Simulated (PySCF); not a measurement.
**triplet KBr at 4 levels**

We compute a comparison of 4 runs (UBHLYP/def2-TZVPP, UCAM-B3LYP/def2-TZVPP, UM06-2X/def2-TZVPP, USCS-MP2/def2-TZVPP) of triplet KBr. 

Program for the calculation: PySCF 2.14.0.

1 further run of the same task is left out (set aside as unsound or not needed). Runs told in other sessions of the task aren't counted.

### 1 The molecule

KBr has 2 atoms, charge 0, and is taken as a triplet. SMILES of the parent species: `[K][Br]`. The shape is that of a PBE0-D4/def2-TZVP optimisation. That shape belongs to the parent species and isn't relaxed for this state.

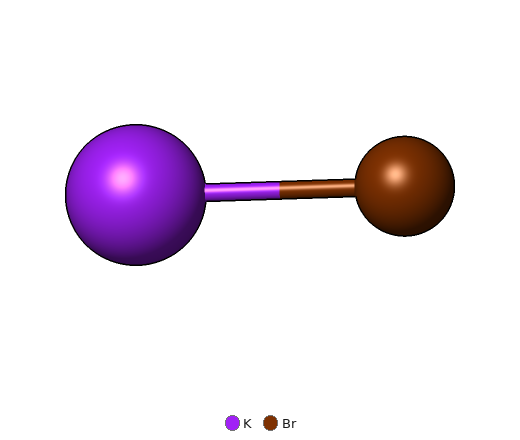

Viewed from a chosen angle; potassium purple, bromine brown.

### 2 A single-point energy at UBHLYP/def2-TZVPP (run 1)

Contents of calc.py:

```python
from pyscf import gto, dft

system = gto.Mole()
system.atom = [
    ('K', (1.227000, -0.459700, 0.613400)),
    ('Br', (-1.197500, 0.399500, -0.609300)),
]
system.charge = 0
system.spin = 2
system.basis = 'def2-tzvpp'
system.max_memory = 1860
system.verbose = 4
system.build()

mf = dft.UKS(system)
mf.xc = 'bhandhlyp'
mf.grids.level = 5
mf.conv_tol = 1e-10
mf.kernel()
if not mf.converged:
    mf = mf.newton().run(mf.mo_coeff, mf.mo_occ)

energy = mf.e_tot
print('E = %.10f Eh' % energy)
```

The run is started by

```
$ OMP_NUM_THREADS=1 python calc.py
```

Output:

```text
PySCF version 2.14.0

[INPUT] num. atoms = 2
[INPUT] num. electrons = 54
[INPUT] charge = 0
[INPUT] spin (= nelec alpha-beta = 2S) = 2
[INPUT] symmetry False subgroup None
[INPUT] Mole.unit = angstrom
[INPUT] Symbol           X                Y                Z      unit          X                Y                Z       unit  Magmom
[INPUT]  1 K      1.227000000000  -0.459700000000   0.613400000000 AA    2.318693954841  -0.868707099463   1.159158004808 Bohr   0.0
[INPUT]  2 Br    -1.197500000000   0.399500000000  -0.609300000000 AA   -2.262947034167   0.754945586764  -1.151410127697 Bohr   0.0

nuclear repulsion = 123.558984086034
number of shells = 29
number of NR pGTOs = 168
number of NR cGTOs = 81
basis = def2-tzvpp
ecp = {}

[... 33 lines left out ...]
[... the frontier-level lines of each cycle are left out ...]
[... 1 line left out ...]
[... 5 lines left out ...]
[... 5 lines left out ...]
[... 5 lines left out ...]
[... 5 lines left out ...]
[... 5 lines left out ...]
[... 5 lines left out ...]

cycle= 7 E= -3174.01147388975  delta_E= -4.05e-08  |g|= 3.96e-05  |ddm|= 0.00144


cycle= 8 E= -3174.01147389435  delta_E= -4.6e-09  |g|= 8.43e-06  |ddm|= 0.000504


cycle= 9 E= -3174.01147389463  delta_E= -2.79e-10  |g|= 2.48e-06  |ddm|= 9.95e-05


cycle= 10 E= -3174.01147389464  delta_E= -1.18e-11  |g|= 7.57e-07  |ddm|= 1.3e-05


Extra cycle  E= -3174.01147389467  delta_E= -3.46e-11  |g|= 3.88e-07  |ddm|= 6.02e-06
converged SCF energy = -3174.01147389467  <S^2> = 2.0036239  2S+1 = 3.0024149
E = -3174.0114738947 Eh
```

Run time: 10 s. Hardware: 1 thread of Arm Neoverse V2, shared host; peak memory 0.39 GiB.

### 3 A single-point energy at UCAM-B3LYP/def2-TZVPP (run 2)

Contents of job.py:

```python
from pyscf import gto, dft

mol = gto.Mole()
mol.atom = '''
K      2.318694    -0.868707     1.159158
Br    -2.262947     0.754946    -1.151410
'''
mol.spin = 2
mol.verbose = 3
mol.max_memory = 1860
mol.charge = 0
mol.unit = 'bohr'
mol.basis = 'def2-tzvpp'
mol.build()

calc0 = dft.UKS(mol, xc='cam-b3lyp')
calc0.conv_tol = 1e-10
calc0.grids.level = 5
calc0.kernel()
if not calc0.converged:
    calc0 = calc0.newton().run(calc0.mo_coeff, calc0.mo_occ)

e_tot = calc0.e_tot
print(f'total energy: {e_tot:.8f} hartree')
```

The run is started by

```
$ OMP_NUM_THREADS=1 python job.py
```

Output:

```text
WARN: HOMO -0.0718086293907021 >= LUMO -0.375852962265921

WARN: HOMO -0.12436822762553 >= LUMO -0.244568626602036

WARN: HOMO -0.124009312144512 >= LUMO -0.221184114758531

WARN: HOMO -0.123737678723782 >= LUMO -0.216000599425855

WARN: HOMO -0.123569250206788 >= LUMO -0.215611676867232

WARN: HOMO -0.12354096022925 >= LUMO -0.215509536380457

WARN: HOMO -0.123514031180318 >= LUMO -0.215469619547977

WARN: HOMO -0.123510568445992 >= LUMO -0.215480848737734

WARN: HOMO -0.123509779888434 >= LUMO -0.215481915791965

WARN: HOMO -0.123509798245854 >= LUMO -0.215483897544841

WARN: HOMO -0.123509832515322 >= LUMO -0.21548544992326

WARN: HOMO -0.123509855491273 >= LUMO -0.215485531306492

converged SCF energy = -3174.15464583176  <S^2> = 2.0025241  2S+1 = 3.0016822
total energy: -3174.15464583 hartree
```

Wall time 17 s (1 thread of Arm Neoverse V2, shared host); peak memory 0.39 GiB.

Run 3 isn't shown in full; the table further down has it.

### 4 A single-point energy at USCS-MP2/def2-TZVPP (run 4)

Contents of calc.py:

```python
from pyscf import gto, mp

mol = gto.M(
    atom='''
K    1.227000  -0.459700   0.613400
Br  -1.197500   0.399500  -0.609300
''',
    spin=2,
    verbose=3,
    basis='def2-tzvpp',
    max_memory=1860,
    charge=0,
)

mf = mol.UHF()
mf.conv_tol = 1e-10
mf.kernel()
if not mf.converged:
    mf = mf.newton().run(mf.mo_coeff, mf.mo_occ)

pt = mp.MP2(mf, frozen=14).run()
e_tot = mf.e_tot + 1.2 * pt.e_corr_os + pt.e_corr_ss / 3
print(f'total energy: {e_tot:.8f} hartree')
```

The run is started by

```
$ OMP_NUM_THREADS=1 python calc.py
```

Output:

```text
WARN: HOMO -0.046932983978774 >= LUMO -0.40546554691086

converged SCF energy = -3171.5305378832  <S^2> = 2.0087703  2S+1 = 3.0058412
E(UMP2) = -3171.94075354492  E_corr = -0.41021566171946
E(SCS-UMP2) = -3171.91661494933  E_corr = -0.386077066126045
total energy: -3171.91661495 hartree
```

It took 2.1 s on 1 thread of Arm Neoverse V2, shared host; peak memory 0.19 GiB.

### 5 All runs side by side

| run | level | integration grid | frozen core orbitals | energy (Eh) | dipole moment (D) of the reference | HOMO energy (eV) | ⟨S²⟩ | wall time |
| --- | --- | --- | --- | --- | --- | --- | --- | --- |
| 1 | UBHLYP/def2-TZVPP | 5 | – | -3174.011474 | 2.49 | -3.01 | 2.004 | 10 s |
| 2 | UCAM-B3LYP/def2-TZVPP | 5 | – | -3174.154646 | 2.47 | -3.36 | 2.003 | 17 s |
| 3 | UM06-2X/def2-TZVPP | 5 | – | -3174.036382 | 2.08 | -3.26 | 2.004 | 28 s |
| 4 | USCS-MP2/def2-TZVPP | – | 14 | -3171.916615 | 3.36 | -3.66 | 2.009 | 2.1 s |

### 6 What came out

| quantity | value |
| --- | --- |
| run 4: total energy | -3171.91661 Eh |
| run 4: dipole moment (Hartree–Fock density) | 3.36 D |
| run 4: HOMO energy (Hartree–Fock orbitals) (highest over α and β) | -3.66 eV |
| run 4: LUMO energy (Hartree–Fock orbitals) (lowest over α and β) | -2.45 eV |
| run 4: correlation energy (14 core orbitals frozen) | -386.1 mEh |
| run 4: ⟨S²⟩ of the reference determinant | 2.009 |

**Reading.** Over runs 1, 2, 3 the dipole moment (its size) runs from 2.08 D (UM06-2X/def2-TZVPP) to 2.49 D (UBHLYP/def2-TZVPP). Totals of different functionals can't be ranked against each other. All runs together took 57 s, the longest 28 s.
